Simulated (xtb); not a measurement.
## Run report: C2H5GaO, geometry relaxation (part 2 of 5)

C2H5GaO, SMILES C[C](=O)[GaH2]; GFN1-xTB (xtb 6.7.1). The geometry comes from this level: GFN2-xTB.

Geometry of the input (Å):
```
C  0.2324  1.2571  -0.7066
C  0.3726  -0.1942  -0.3612
O  1.0969  -0.9650  -0.9563
Ga -0.5562  -1.3065  1.1099
H  0.6440  1.8397  0.1198
H  0.7527  1.5064  -1.6310
H  -0.8282  1.5017  -0.7833
H  -0.0111  -2.7868  1.0514
H  -1.7030  -0.8525  2.1573
```

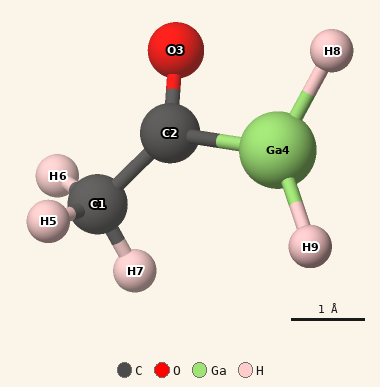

**Figure 1.** The starting structure (ball-and-stick view, seen at a tilt; atoms are numbered from 1 in the order of the input). Sticks mark near contacts.

Log, continued:
```
 iter      E             dE          RMSdq      gap      omega  full diag
   1    -13.0208626 -0.130209E+02  0.137E-02    2.86       0.0  T
   2    -13.0208639 -0.129185E-05  0.532E-03    2.87       6.3  T
   3    -13.0208639 -0.366310E-07  0.240E-03    2.87      13.9  T
   4    -13.0208639 -0.519449E-09  0.782E-04    2.87      42.6  T
   5    -13.0208639 -0.424421E-09  0.136E-04    2.87     245.6  T
   6    -13.0208639 -0.161384E-09  0.185E-05    2.87    1804.8  T
     SCC iter.                  ...        0 min,  0.001 sec
     gradient                   ...        0 min,  0.003 sec
 * total energy  :   -12.9085008 Eh     change       -0.1112872E-03 Eh
   gradient norm :     0.0031837 Eh/α   predicted    -0.9031451E-04 ( -18.85%)
   displ. norm   :     0.0501168 α      lambda       -0.4352891E-04
   maximum displ.:     0.0326571 α      in ANC's #6, #3, #5, ...

........................................................................
.............................. CYCLE    7 ..............................
........................................................................

 iter      E             dE          RMSdq      gap      omega  full diag
   1    -13.0209760 -0.130210E+02  0.691E-03    2.87       0.0  T
   2    -13.0209765 -0.547300E-06  0.401E-03    2.87       8.3  T
   3    -13.0209766 -0.778912E-07  0.163E-03    2.87      20.4  T
   4    -13.0209766 -0.188702E-08  0.699E-04    2.87      47.7  T
   5    -13.0209766 -0.180981E-09  0.779E-05    2.87     427.8  T
   6    -13.0209766 -0.134524E-10  0.145E-05    2.87    2293.6  T
     SCC iter.                  ...        0 min,  0.001 sec
     gradient                   ...        0 min,  0.003 sec
 * total energy  :   -12.9085278 Eh     change       -0.2698638E-04 Eh
   gradient norm :     0.0016080 Eh/α   predicted    -0.2181870E-04 ( -19.15%)
   displ. norm   :     0.0754911 α      lambda       -0.1786984E-04
   maximum displ.:     0.0598131 α      in ANC's #3, #6, #2, ...

........................................................................
.............................. CYCLE    8 ..............................
........................................................................

 iter      E             dE          RMSdq      gap      omega  full diag
   1    -13.0211803 -0.130212E+02  0.682E-03    2.87       0.0  T
   2    -13.0211805 -0.226365E-06  0.346E-03    2.87       9.6  T
   3    -13.0211805 -0.797784E-08  0.135E-03    2.87      24.7  T
   4    -13.0211805 -0.687825E-09  0.532E-04    2.87      62.7  T
   5    -13.0211805 -0.519545E-09  0.806E-05    2.87     413.4  T
   6    -13.0211805 -0.485194E-10  0.214E-05    2.87    1555.8  T
     SCC iter.                  ...        0 min,  0.001 sec
     gradient                   ...        0 min,  0.003 sec
 * total energy  :   -12.9085367 Eh     change       -0.8934252E-05 Eh
   gradient norm :     0.0009707 Eh/α   predicted    -0.8956752E-05 (   0.25%)
   displ. norm   :     0.0186533 α      lambda       -0.6501316E-05
   maximum displ.:     0.0128043 α      in ANC's #5, #2, #9, ...

........................................................................
.............................. CYCLE    9 ..............................
........................................................................

 iter      E             dE          RMSdq      gap      omega  full diag
   1    -13.0213123 -0.130213E+02  0.559E-03    2.87       0.0  T
   2    -13.0213126 -0.274958E-06  0.265E-03    2.87      12.6  T
   3    -13.0213126 -0.272820E-07  0.122E-03    2.87      27.2  T
   4    -13.0213126 -0.246673E-08  0.485E-04    2.87      68.8  T
   5    -13.0213126 -0.625420E-10  0.869E-05    2.87     383.6  T
   6    -13.0213126 -0.107079E-10  0.232E-05    2.87    1439.4  T
     SCC iter.                  ...        0 min,  0.001 sec
     gradient                   ...        0 min,  0.003 sec
 * total energy  :   -12.9085408 Eh     change       -0.4014784E-05 Eh
   gradient norm :     0.0004485 Eh/α   predicted    -0.3250228E-05 ( -19.04%)
   displ. norm   :     0.0138953 α      lambda       -0.1704431E-05
   maximum displ.:     0.0078705 α      in ANC's #3, #6, #4, ...

........................................................................
.............................. CYCLE   10 ..............................
........................................................................

 iter      E             dE          RMSdq      gap      omega  full diag
   1    -13.0213261 -0.130213E+02  0.247E-03    2.87       0.0  T
   2    -13.0213262 -0.818209E-07  0.121E-03    2.87      27.5  T
   3    -13.0213262 -0.841248E-08  0.519E-04    2.87      64.2  T
   4    -13.0213262 -0.328768E-09  0.226E-04    2.87     147.5  T
   5    -13.0213262 -0.826894E-11  0.498E-05    2.87     669.2  T
   6    -13.0213262 -0.387956E-11  0.139E-05    2.87    2394.0  T
     SCC iter.                  ...        0 min,  0.001 sec
     gradient                   ...        0 min,  0.003 sec
 * total energy  :   -12.9085424 Eh     change       -0.1615816E-05 Eh
   gradient norm :     0.0002372 Eh/α   predicted    -0.8513828E-06 ( -47.31%)
   displ. norm   :     0.0211600 α      lambda       -0.1580960E-05
   maximum displ.:     0.0142534 α      in ANC's #4, #2, #7, ...

........................................................................
.............................. CYCLE   11 ..............................
........................................................................

 iter      E             dE          RMSdq      gap      omega  full diag
   1    -13.0212223 -0.130212E+02  0.196E-03    2.87       0.0  T
   2    -13.0212223 -0.235764E-07  0.779E-04    2.87      42.8  T
   3    -13.0212223 -0.184692E-08  0.327E-04    2.87     101.9  T
   4    -13.0212223 -0.460870E-09  0.108E-04    2.87     309.9  T
   5    -13.0212223 -0.683897E-11  0.416E-05    2.87     801.4  T
     SCC iter.                  ...        0 min,  0.001 sec
     gradient                   ...        0 min,  0.003 sec
 * total energy  :   -12.9085444 Eh     change       -0.2011558E-05 Eh
   gradient norm :     0.0003574 Eh/α   predicted    -0.7900452E-06 ( -60.72%)
   displ. norm   :     0.1051672 α      lambda       -0.6614101E-05
   maximum displ.:     0.0681921 α      in ANC's #4, #2, #7, ...

........................................................................
.............................. CYCLE   12 ..............................
........................................................................

 iter      E             dE          RMSdq      gap      omega  full diag
   1    -13.0209888 -0.130210E+02  0.775E-03    2.87       0.0  T
   2    -13.0209890 -0.221812E-06  0.313E-03    2.87      10.6  T
   3    -13.0209890 -0.278237E-07  0.955E-04    2.87      34.9  T
   4    -13.0209890 -0.500918E-08  0.304E-04    2.87     109.5  T
   5    -13.0209890 -0.207017E-10  0.128E-04    2.87     261.3  T
   6    -13.0209890 -0.780709E-11  0.130E-05    2.87    2560.3  T
     SCC iter.                  ...        0 min,  0.001 sec
     gradient                   ...        0 min,  0.003 sec
 * total energy  :   -12.9085502 Eh     change       -0.5828662E-05 Eh
   gradient norm :     0.0012813 Eh/α   predicted    -0.3323012E-05 ( -42.99%)
   displ. norm   :     0.0490813 α      lambda       -0.3332300E-05
   maximum displ.:     0.0313031 α      in ANC's #2, #4, #7, ...

........................................................................
.............................. CYCLE   13 ..............................
........................................................................

 iter      E             dE          RMSdq      gap      omega  full diag
   1    -13.0209657 -0.130210E+02  0.376E-03    2.87       0.0  T
   2    -13.0209658 -0.437305E-07  0.158E-03    2.87      21.0  T
   3    -13.0209658 -0.670289E-08  0.411E-04    2.87      81.1  T
   4    -13.0209658 -0.743405E-09  0.169E-04    2.87     196.7  T
   5    -13.0209658 -0.547118E-11  0.432E-05    2.87     771.2  T
     SCC iter.                  ...        0 min,  0.001 sec
     gradient                   ...        0 min,  0.003 sec
 * total energy  :   -12.9085539 Eh     change       -0.3694474E-05 Eh
   gradient norm :     0.0011051 Eh/α   predicted    -0.1667825E-05 ( -54.86%)
   displ. norm   :     0.0628254 α      lambda       -0.4042759E-05
   maximum displ.:     0.0404499 α      in ANC's #2, #4, #7, ...

........................................................................
.............................. CYCLE   14 ..............................
........................................................................

 iter      E             dE          RMSdq      gap      omega  full diag
   1    -13.0212903 -0.130213E+02  0.559E-03    2.87       0.0  T
   2    -13.0212905 -0.175509E-06  0.222E-03    2.87      15.0  T
   3    -13.0212905 -0.133853E-07  0.850E-04    2.87      39.2  T
   4    -13.0212905 -0.288045E-08  0.275E-04    2.87     121.0  T
   5    -13.0212905 -0.763904E-10  0.120E-04    2.87     276.7  T
   6    -13.0212905 -0.831690E-11  0.171E-05    2.87    1944.0  T
     SCC iter.                  ...        0 min,  0.001 sec
     gradient                   ...        0 min,  0.003 sec
 * total energy  :   -12.9085574 Eh     change       -0.3454162E-05 Eh
   gradient norm :     0.0003199 Eh/α   predicted    -0.2024551E-05 ( -41.39%)
   displ. norm   :     0.0345844 α      lambda       -0.5720710E-06
   maximum displ.:     0.0240955 α      in ANC's #2, #4, #7, ...

........................................................................
.............................. CYCLE   15 ..............................
........................................................................

 iter      E             dE          RMSdq      gap      omega  full diag
   1    -13.0211785 -0.130212E+02  0.247E-03    2.87       0.0  T
   2    -13.0211785 -0.184608E-07  0.102E-03    2.87      32.7  T
   3    -13.0211785 -0.301318E-08  0.169E-04    2.87     197.7  T
   4    -13.0211785 -0.296474E-10  0.854E-05    2.87     390.5  T
     SCC iter.                  ...        0 min,  0.001 sec
     gradient                   ...        0 min,  0.003 sec
 * total energy  :   -12.9085577 Eh     change       -0.3423148E-06 Eh
   gradient norm :     0.0003522 Eh/α   predicted    -0.2849612E-06 ( -16.75%)
   displ. norm   :     0.0060855 α      lambda       -0.3328380E-06
   maximum displ.:     0.0042069 α      in ANC's #1, #2, #6, ...

........................................................................
.............................. CYCLE   16 ..............................
........................................................................

 iter      E             dE          RMSdq      gap      omega  full diag
   1    -13.0213191 -0.130213E+02  0.127E-03    2.87       0.0  T
   2    -13.0213191 -0.212435E-08  0.607E-04    2.87      54.9  T
   3    -13.0213191 -0.700808E-10  0.164E-04    2.87     203.4  T
   4    -13.0213191 -0.886935E-11  0.299E-05    2.87    1114.3  T
     SCC iter.                  ...        0 min,  0.001 sec
     gradient                   ...        0 min,  0.003 sec
 * total energy  :   -12.9085580 Eh     change       -0.2498502E-06 Eh
   gradient norm :     0.0001802 Eh/α   predicted    -0.1682390E-06 ( -32.66%)
   displ. norm   :     0.0183818 α      lambda       -0.2649014E-06
   maximum displ.:     0.0136040 α      in ANC's #2, #4, #1, ...

........................................................................
.............................. CYCLE   17 ..............................
........................................................................

 iter      E             dE          RMSdq      gap      omega  full diag
   1    -13.0213393 -0.130213E+02  0.107E-03    2.87       0.0  T
   2    -13.0213393 -0.534195E-08  0.470E-04    2.87      70.9  T
   3    -13.0213393 -0.474760E-09  0.127E-04    2.87     262.7  T
   4    -13.0213393 -0.130331E-10  0.532E-05    2.87     626.9  T
     SCC iter.                  ...        0 min,  0.000 sec
     gradient                   ...        0 min,  0.003 sec
 * total energy  :   -12.9085582 Eh     change       -0.2590094E-06 Eh
   gradient norm :     0.0003031 Eh/α   predicted    -0.1328469E-06 ( -48.71%)
   displ. norm   :     0.0259926 α      lambda       -0.3712953E-06
   maximum displ.:     0.0187978 α      in ANC's #2, #1, #4, ...

........................................................................
.............................. CYCLE   18 ..............................
........................................................................

 iter      E             dE          RMSdq      gap      omega  full diag
   1    -13.0213355 -0.130213E+02  0.821E-04    2.87       0.0  T
   2    -13.0213355 -0.331060E-08  0.317E-04    2.87     105.3  T
   3    -13.0213355 -0.335600E-09  0.108E-04    2.87     308.9  T
   4    -13.0213355 -0.614762E-10  0.253E-05    2.87    1319.5  T
     SCC iter.                  ...        0 min,  0.000 sec
     gradient                   ...        0 min,  0.003 sec
 * total energy  :   -12.9085587 Eh     change       -0.4543947E-06 Eh
   gradient norm :     0.0002650 Eh/α   predicted    -0.1845649E-06 ( -59.38%)
   displ. norm   :     0.0423872 α      lambda       -0.6304992E-06
   maximum displ.:     0.0295229 α      in ANC's #2, #1, #4, ...

........................................................................
.............................. CYCLE   19 ..............................
........................................................................

 iter      E             dE          RMSdq      gap      omega  full diag
   1    -13.0212803 -0.130213E+02  0.727E-04    2.87       0.0  T
   2    -13.0212803 -0.360014E-08  0.302E-04    2.87     110.3  T
   3    -13.0212803 -0.202309E-09  0.152E-04    2.87     219.1  T
   4    -13.0212803 -0.485461E-10  0.470E-05    2.87     708.7  T
     SCC iter.                  ...        0 min,  0.001 sec
     gradient                   ...        0 min,  0.003 sec
 * total energy  :   -12.9085595 Eh     change       -0.8113913E-06 Eh
   gradient norm :     0.0001681 Eh/α   predicted    -0.3158460E-06 ( -61.07%)
   displ. norm   :     0.0747888 α      lambda       -0.1134382E-05
   maximum displ.:     0.0597080 α      in ANC's #1, #2, #7, ...

........................................................................
.............................. CYCLE   20 ..............................
........................................................................

 iter      E             dE          RMSdq      gap      omega  full diag
   1    -13.0211687 -0.130212E+02  0.103E-03    2.87       0.0  T
   2    -13.0211687 -0.113736E-07  0.495E-04    2.87      67.4  T
   3    -13.0211687 -0.272136E-09  0.286E-04    2.87     116.7  T
   4    -13.0211687 -0.107114E-10  0.763E-05    2.87     437.0  T
   5    -13.0211687 -0.289937E-10  0.198E-05    2.87    1685.1  T
     SCC iter.                  ...        0 min,  0.001 sec
     gradient                   ...        0 min,  0.003 sec
 * total energy  :   -12.9085607 Eh     change       -0.1191179E-05 Eh
   gradient norm :     0.0006665 Eh/α   predicted    -0.5682612E-06 ( -52.29%)
   displ. norm   :     0.0420612 α      lambda       -0.6100071E-06
   maximum displ.:     0.0355677 α      in ANC's #1, #2, #4, ...
 * RMSD in coord.:     0.3411996 α      energy gain  -0.4781109E-02 Eh
```

Timing: the xtb run behind this (9 atoms in its input) needed 0.43 s (wall time) on one thread of Intel Xeon Platinum 8488C (Sapphire Rapids). Command: `xtb geom.xyz --gfn 1 --ohess vtight --parallel 1 > xtb.out 2> xtb.err`. The host was shared, so the time is rough.
